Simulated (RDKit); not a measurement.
# Geometry relaxation of SnBH₄OF

The run: geometry relaxation of SnBH₄OF, SMILES [BH2][SnH]([OH])[F]. Method and program: UFF (RDKit 2026.09.1).

The geometry comes from this level: GFN2-xTB.

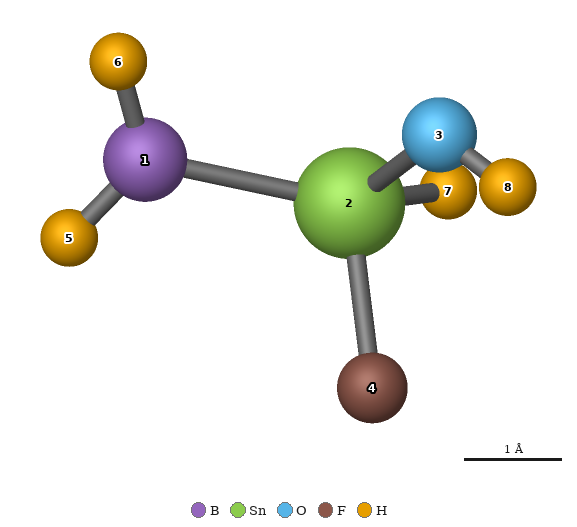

**Figure 1.** The input geometry (ball-and-stick view, seen at a tilt; atoms are numbered from 1 in the order of the input). Sticks mark near contacts. Bond lengths as drawn: B–H 1.16 Å, B–Sn 2.20 Å, F–Sn 1.98 Å, H–O 0.96 Å, H–Sn 1.71 Å and O–Sn 1.96 Å.

Input file (ff.py)
```python
import json
import numpy as np
from rdkit import Chem
from rdkit.Chem import AllChem

molecule = Chem.MolFromMolFile("mol.sdf", removeHs=False)
symbols = [a.GetSymbol() for a in molecule.GetAtoms()]
start = molecule.GetConformer().GetPositions().copy()

ff = AllChem.UFFGetMoleculeForceField(molecule)
e0 = ff.CalcEnergy()
print(f"start   E = {e0:.5f} kcal/mol")
path, flag, n = [], 1, 0
while flag and n < 2000:
    flag = ff.Minimize(maxIts=20, forceTol=0.0001)
    n += 20
    path.append((n, ff.CalcEnergy(), molecule.GetConformer().GetPositions().tolist()))
    print(f"{n:5d}   E = {path[-1][1]:.5f} kcal/mol")
print("converged" if flag == 0 else "iteration limit reached")
final = molecule.GetConformer().GetPositions()
for a, p in zip(symbols, final):
    print(f"{a:<2} {p[0]:11.5f} {p[1]:11.5f} {p[2]:11.5f}")
print(f"energy gained {e0 - path[-1][1]:.4f} kcal/mol")
json.dump(dict(symbols=symbols, start=start.tolist(), start_energy=e0, energy=path[-1][1], final=final.tolist(), path=path, success=flag == 0), open("results.json", "w"))
```

File mol.sdf
```

     RDKit          3D

  8  7  0  0  0  0  0  0  0  0999 V2000
   -1.1662    1.2113   -0.3792 B   0  0  0  0  0  0  0  0  0  0  0  0
    0.6487    0.0132   -0.0535 Sn  0  0  1  0  0  4  0  0  0  0  0  0
    0.2354   -1.1738    1.4546 O   0  0  0  0  0  0  0  0  0  0  0  0
    0.6870   -1.3602   -1.4770 F   0  0  0  0  0  0  0  0  0  0  0  0
   -1.5348    1.3904   -1.4645 H   0  0  0  0  0  0  0  0  0  0  0  0
   -1.7549    1.5811    0.5492 H   0  0  0  0  0  0  0  0  0  0  0  0
    2.3166    0.4054   -0.0086 H   0  0  0  0  0  0  0  0  0  0  0  0
    0.5682   -2.0674    1.3791 H   0  0  0  0  0  0  0  0  0  0  0  0
  2  1  1  0
  3  2  1  0
  4  2  1  0
  5  1  1  0
  6  1  1  0
  2  7  1  1
  8  3  1  0
M  END
$$$$
```

Launched with:
```bash
python ff.py
```

The program's output
```
start   E = 9.67239 kcal/mol
   20   E = 0.39952 kcal/mol
   40   E = 0.38359 kcal/mol
   60   E = 0.37488 kcal/mol
   80   E = 0.37247 kcal/mol
  100   E = 0.37232 kcal/mol
  120   E = 0.37232 kcal/mol
converged
B     -0.97852     1.35528    -0.38681
Sn     0.53774    -0.23965    -0.11655
O      0.09930    -1.29766     1.49977
F      0.53682    -1.40339    -1.67222
H     -1.43132     1.49967    -1.46800
H     -1.70194     1.57895     0.51956
H      2.12055     0.48421     0.07160
H      0.81737    -1.97740     1.55274
energy gained 9.3001 kcal/mol
```

Trajectory as extended XYZ (Å, eV, eV/Å), 6 frames, from step=20 to step=120
```
8
Properties=species:S:1:pos:R:3 step=20 energy=0.01733
B    -0.9894    1.3363   -0.3931
Sn    0.5840   -0.1961   -0.0896
O     0.2085   -1.2072    1.5719
F     0.5948   -1.4160   -1.6023
H    -1.4661    1.4198   -1.4700
H    -1.7060    1.5706    0.5160
H     2.1451    0.5845    0.0428
H     0.6291   -2.0920    1.4243
8
Properties=species:S:1:pos:R:3 step=40 energy=0.01663
B    -0.9840    1.3480   -0.3912
Sn    0.5625   -0.2139   -0.0991
O     0.1612   -1.2402    1.5477
F     0.5644   -1.4135   -1.6273
H    -1.4489    1.4587   -1.4713
H    -1.7044    1.5784    0.5159
H     2.1350    0.5410    0.0546
H     0.7143   -2.0587    1.4708
8
Properties=species:S:1:pos:R:3 step=60 energy=0.01626
B    -0.9807    1.3538   -0.3892
Sn    0.5473   -0.2286   -0.1097
O     0.1244   -1.2708    1.5207
F     0.5476   -1.4107   -1.6515
H    -1.4413    1.4831   -1.4690
H    -1.6997    1.5836    0.5192
H     2.1265    0.5060    0.0665
H     0.7759   -2.0164    1.5131
8
Properties=species:S:1:pos:R:3 step=80 energy=0.01615
B    -0.9790    1.3550   -0.3873
Sn    0.5400   -0.2369   -0.1146
O     0.1054   -1.2909    1.5053
F     0.5387   -1.4050   -1.6670
H    -1.4332    1.4960   -1.4684
H    -1.7015    1.5804    0.5194
H     2.1222    0.4893    0.0699
H     0.8075   -1.9880    1.5426
8
Properties=species:S:1:pos:R:3 step=100 energy=0.01614
B    -0.9785    1.3553   -0.3869
Sn    0.5378   -0.2396   -0.1166
O     0.0992   -1.2977    1.4997
F     0.5370   -1.4033   -1.6723
H    -1.4317    1.4992   -1.4680
H    -1.7016    1.5794    0.5196
H     2.1205    0.4842    0.0718
H     0.8173   -1.9775    1.5526
8
Properties=species:S:1:pos:R:3 step=120 energy=0.01614
B    -0.9785    1.3553   -0.3868
Sn    0.5377   -0.2397   -0.1166
O     0.0993   -1.2977    1.4998
F     0.5368   -1.4034   -1.6722
H    -1.4313    1.4997   -1.4680
H    -1.7019    1.5790    0.5196
H     2.1206    0.4842    0.0716
H     0.8174   -1.9774    1.5527
```

Key numbers

```json
{"quantity": "outcome", "value": "converged"}
{"quantity": "total energy", "value": "0.000593 hartree"}
{"quantity": "hardware", "value": "1 thread of Arm Neoverse V2, 24 GiB of memory available, shared host"}
{"quantity": "peak memory", "value": "0.074 GiB"}
```

Timing: the RDKit run behind this (8 atoms in its input) took 0.16 s (wall time) on one thread of Arm Neoverse V2. The machine was shared, so the time is rough.
